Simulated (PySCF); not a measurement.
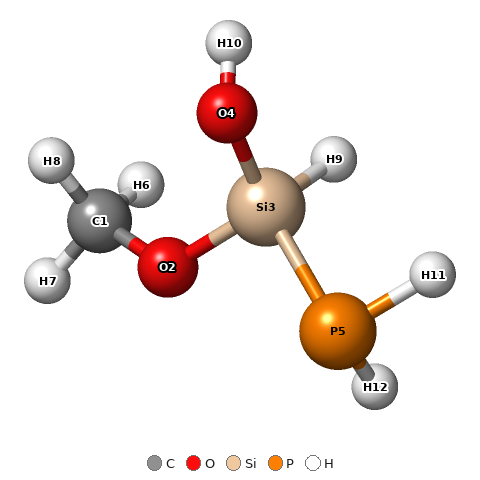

The molecule: CH₇O₂PSi, SMILES CO[Si@@H](O)P.

GIAO shifts, PBE0/pcSseg-1 (IEF-PCM methanol) with PySCF 2.14.0, at a PBE0-D3(BJ)/def2-SVP geometry (no frequency check), against TMS for ¹³C and H₂O for ¹⁷O computed at the same level (¹⁷O: a single water molecule, while the usual scale starts at liquid water and gives values some tens of ppm lower). fully decoupled, line heights follow the number of nuclei, widths are arbitrary (no quadrupolar broadening); values of one conformer, averaged over methyl-type rotors and exact or near symmetry; other conformers aren't averaged in.

How many ¹³C lines appear, and where?

Answer. 1 signal.


| δ (ppm) | nuclei | atoms |
| --- | --- | --- |
| 53.8 | 1 | C1 |

How many ¹⁷O lines appear, and where?

Answer. 2 signals.


| δ (ppm) | nuclei | atoms |
| --- | --- | --- |
| 70.5 | 1 | O4 |
| 59.8 | 1 | O2 |

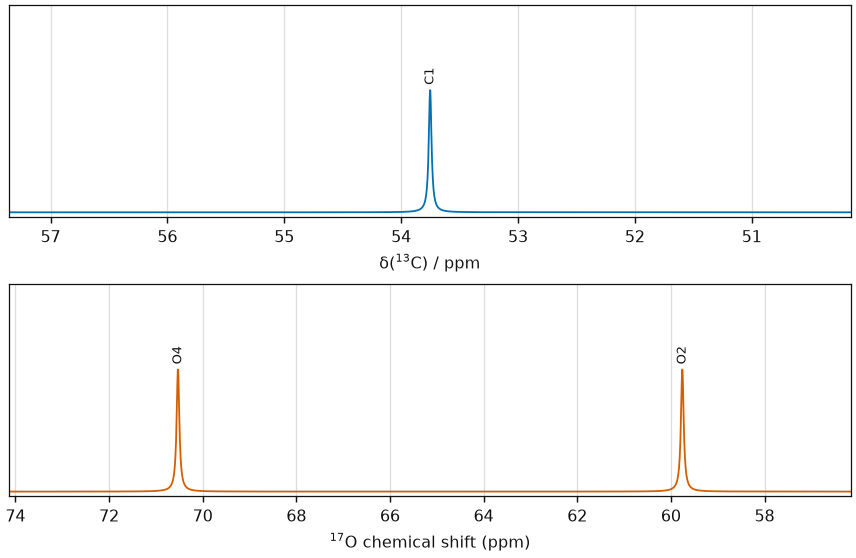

The PBE0/pcSseg-1 NMR shielding run behind this (12 atoms in its input) took 12 s of wall time on one thread of Arm Neoverse V1, with a peak memory of 0.76 GiB. The host was shared with other jobs, which can slow a run.
